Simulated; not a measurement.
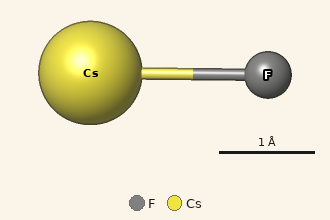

The structure (ball-and-stick view, seen on its broad side). Sticks mark near contacts.

# CsF: energy and gradient calculation

The run: energy and gradient calculation of CsF, SMILES [F][Cs]. Method and program: CAM-B3LYP/def2-SVP, UKS, core potentials def2-SVP.

A bond length was changed on purpose from its optimised value.

Input file:
```yaml
basis:
  gaussian:
    orbitals: def2-SVP
crystal:
  periodic: [false, false, false]
  atoms:
    - symbol: F
      position_ang: [0.000000, 0.000000, 0.469051]
    - symbol: Cs
      position_ang: [0.000000, 0.000000, 2.345351]
magnetization:
  spin_polarized: true
  initial_magnetization: 0
hamiltonian:
  xc: {name: CAM-B3LYP}
output:
  forces: true
```

Run on 1 thread of AMD EPYC (Zen 5), 192 GiB of memory available, shared host.

Launch command:
```bash
dft run run.yaml --threads 1 --pin off --max-ram 2610MiB --events-out events.jsonl --progress --plain --runs-dir runs
```

Log:
```
Functional definition: CAM-B3LYP
  name "CAM-B3LYP"
  parameter alpha = 0.19
  parameter beta = 0.46
  parameter omega = 0.33/bohr
  parameter ac = 0.81
  exchange = (1 - alpha - beta)*b88_x + beta*b88_x_sr(omega) + alpha*exact_x + beta*exact_x_lr(omega)
  correlation = (1 - ac)*vwn5_c + ac*lyp_c
355 factors; integrals over basis functions are off by at most 6.2e-4 eV
150 factors; integrals over basis functions are off by at most 4.1e-5 eV
mean field evaluation 1: about -3256.2596 eV, gradient 3.4e1 eV
mean field evaluation 2: about -3245.7460 eV, gradient 6.7e1 eV
mean field evaluation 4: about -3260.1804 eV, gradient 3.2e-1 eV
mean field evaluation 8: about -3260.2840 eV, gradient 1.3e-2 eV
mean field evaluation 16: about -3260.2840 eV, gradient 2.0e-6 eV
mean field -3260.28402357 eV, -119.8132279661 hartree, gradient 2.0e-6 eV, S^2 0.000000; 0 other end points of the search recorded, 0 dependent functions left out
the calculation of the forces begins
reference -3260.28413592 eV, -119.8132320951 hartree; 9, 9 occupied and 29, 29 virtual orbitals, 355 factors
Total energy: -3260.28413592 eV, -119.8132320951 hartree
Atom 0 at     0.000000     0.000000     0.469051 Å, force    -0.000000    -0.000000   -12.937051 eV/Å
Atom 1 at     0.000000     0.000000     2.345351 Å, force     0.000000     0.000000    12.937051 eV/Å
Dipole moment:     0.000000     0.000000     0.868586 e Å
```

Results in brief:

| quantity | value |
| --- | --- |
| outcome | converged |
| total energy | −119.813232 hartree |
| basis functions | 38 |
| largest force | 12.937 eV/Å |
| SCF solution under orbital rotations | stable |
| dipole moment | 4.17 D |
| wall time | 1.2 s |
| peak memory | 0.14 GiB |
